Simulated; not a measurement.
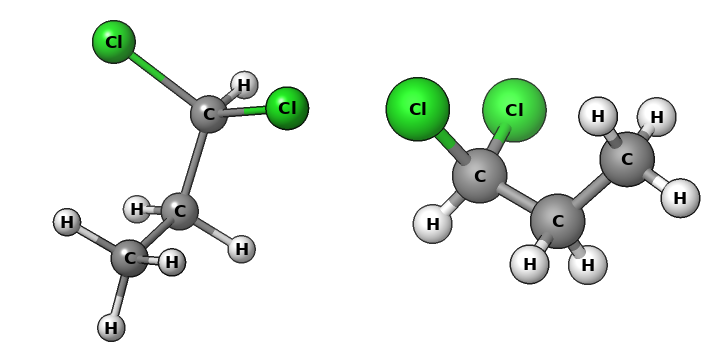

The same structure drawn twice, from different directions.

Identify the structure.

It has 11 atoms: 3 carbon, 6 hydrogen and 2 chlorine (C3H6Cl2). As SMILES it reads `CCC(Cl)Cl`. It has no ring. Among its groups: C–Cl bond. This geometry has Cs symmetry. Coordination: 3 C tetrahedral.

The parts below concern this one geometry. Atoms keep their numbers from picture to picture. The geometry was computed by an optimisation with PBE0-D4/def2-TZVP.

### Geometry

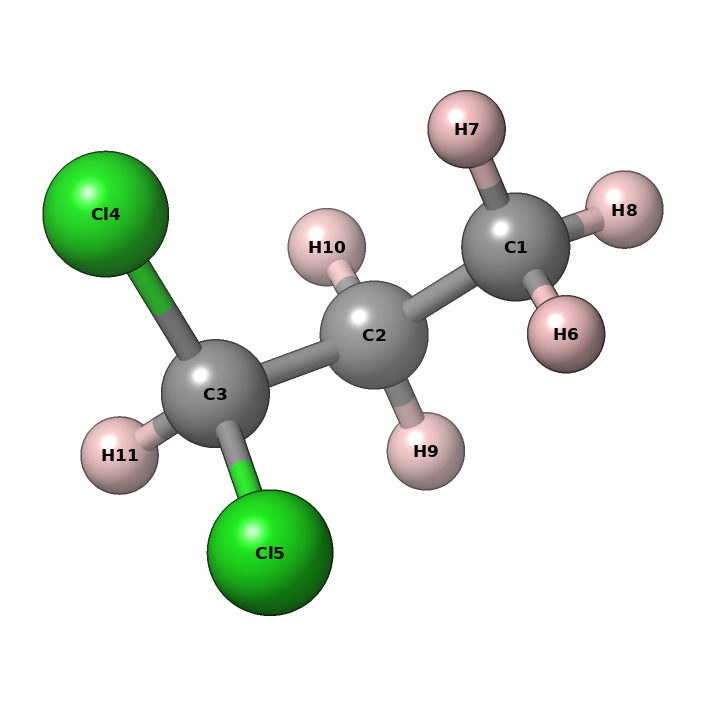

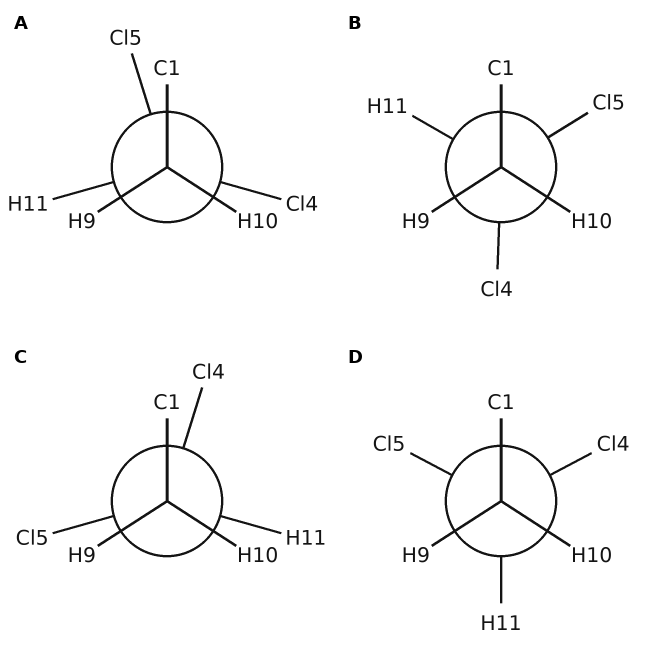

Depth is shown by fading: the farther an atom, the more it takes the colour of the background. Bonds that would overlap in a projection are set slightly apart.

**Which Newman projection shows the view along C2–C3, with C2 in front?**

D. The torsion angle C1–C2–C3–Cl4 is 62°, synclinal (gauche).

### Thermal motion

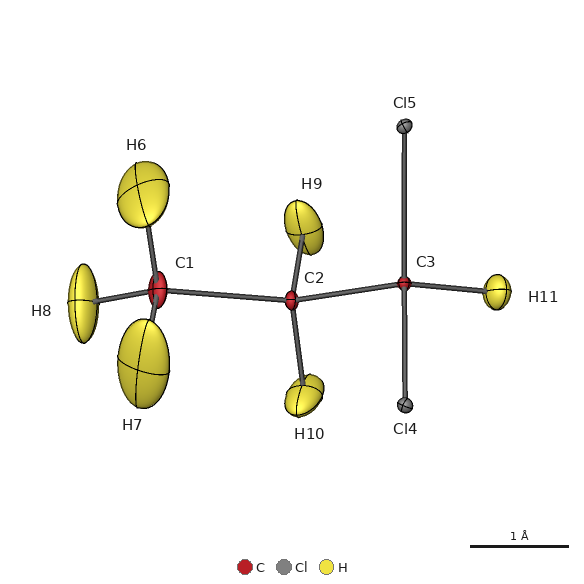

Displacement ellipsoids at the 50 % level, from the internal vibrations of the free molecule (harmonic, no overall translation or rotation; no half-axis is drawn under 0.075 Å). Vibrations computed with RKS PBE0-D4/def2-TZVP. Temperature: 298 K.

**Which atom has the largest mean-square displacement?**

H6, H7, with U_eq = 0.0555 Å².

**Does H6 move more along its bond or across it?**

Across it: the root-mean-square amplitude is 0.124 Å along the bond and up to 0.351 Å across, since bending and torsion are softer than stretching.

List U_eq and the three principal root-mean-square amplitudes for each kind of atom.

| atom | U_eq (Å²) | rms amplitudes (Å) |
| --- | --- | --- |
| C1 | 0.0073 | 0.028, 0.076, 0.124 |
| C2 | 0.0026 | 0.038, 0.047, 0.064 |
| C3 | 0.0021 | 0.043, 0.045, 0.048 |
| Cl4, Cl5 | 0.0015 | 0.020, 0.036, 0.054 |
| H6, H7 | 0.0555 | 0.090, 0.188, 0.351 |
| H8 | 0.0328 | 0.098, 0.136, 0.265 |
| H9, H10 | 0.0230 | 0.084, 0.125, 0.215 |
| H11 | 0.0122 | 0.085, 0.118, 0.124 |

### Levels of theory compared

Program: an electronic-structure code.

Tabulate dipole (D) at these levels: B3LYP-D4/def2-TZVPP; PBE-D4/def2-TZVPP; PBE0-D4/def2-TZVP; r2SCAN-D4/def2-TZVPP; ωB97M-V/def2-TZVPP.

```json
{"level": "B3LYP-D4/def2-TZVPP", "dipole (D)": "2.03"}
{"level": "PBE-D4/def2-TZVPP", "dipole (D)": "1.98"}
{"level": "PBE0-D4/def2-TZVP", "dipole (D)": "2.07"}
{"level": "r2SCAN-D4/def2-TZVPP", "dipole (D)": "2.11"}
{"level": "ωB97M-V/def2-TZVPP", "dipole (D)": "2.02"}
```

### Charges

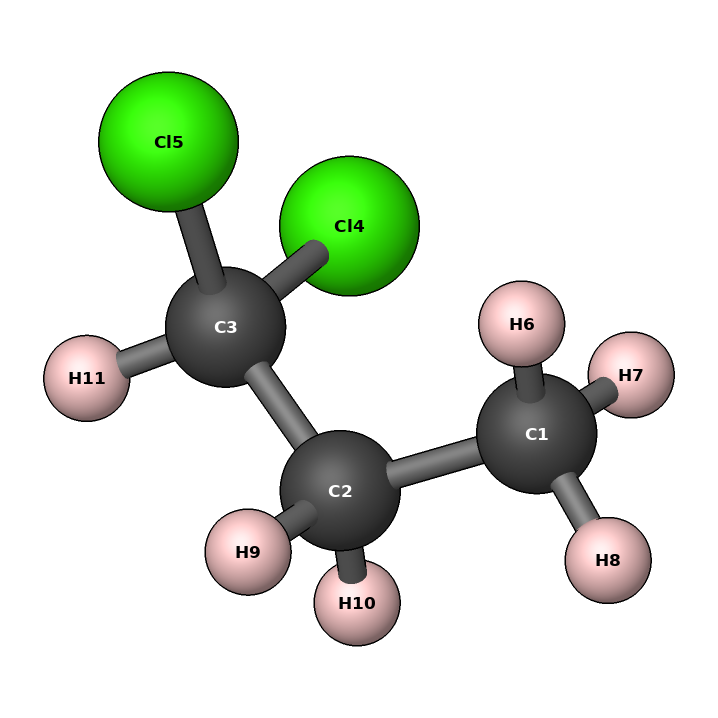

The questions are on Mulliken charges. Method: RKS B3LYP-D4/def2-TZVPP.

**Which atom carries the highest charge (most positive or least negative)?**

H11 (0.15 e).

**And the lowest?**

C1 (−0.26 e).

List the Mulliken charges.

```json
{"atom": "C1", "value (e)": "−0.26"}
{"atom": "C2", "value (e)": "−0.08"}
{"atom": "C3", "value (e)": "0.04"}
{"atom": "Cl4", "value (e)": "−0.13"}
{"atom": "Cl5", "value (e)": "−0.13"}
{"atom": "H6", "value (e)": "0.08"}
{"atom": "H7", "value (e)": "0.08"}
{"atom": "H8", "value (e)": "0.09"}
{"atom": "H9", "value (e)": "0.07"}
{"atom": "H10", "value (e)": "0.07"}
{"atom": "H11", "value (e)": "0.15"}
```

Mulliken values depend strongly on the basis set and can even reverse the polarity of a bond.

Wall time of the runs with 11 atoms in the input: PBE-D4/def2-TZVPP single point, 2.6 s; r2SCAN-D4/def2-TZVPP single point, 5 s; B3LYP-D4/def2-TZVPP single point, 5.5 s; wB97M-V/def2-TZVPP single point, 13 s; PBE0-D4/def2-TZVP relaxation, 20 s; PBE0-D4/def2-TZVP vibrational analysis, 2.7 min. They ran on 4 threads of Arm Neoverse V1. Launch command: `dft run in.yaml --threads 4 --pin off --events-out ev --progress --plain --max-ram 10444MiB`. Each time covers all that its run computed. The hosts were shared, and the program was a development build.
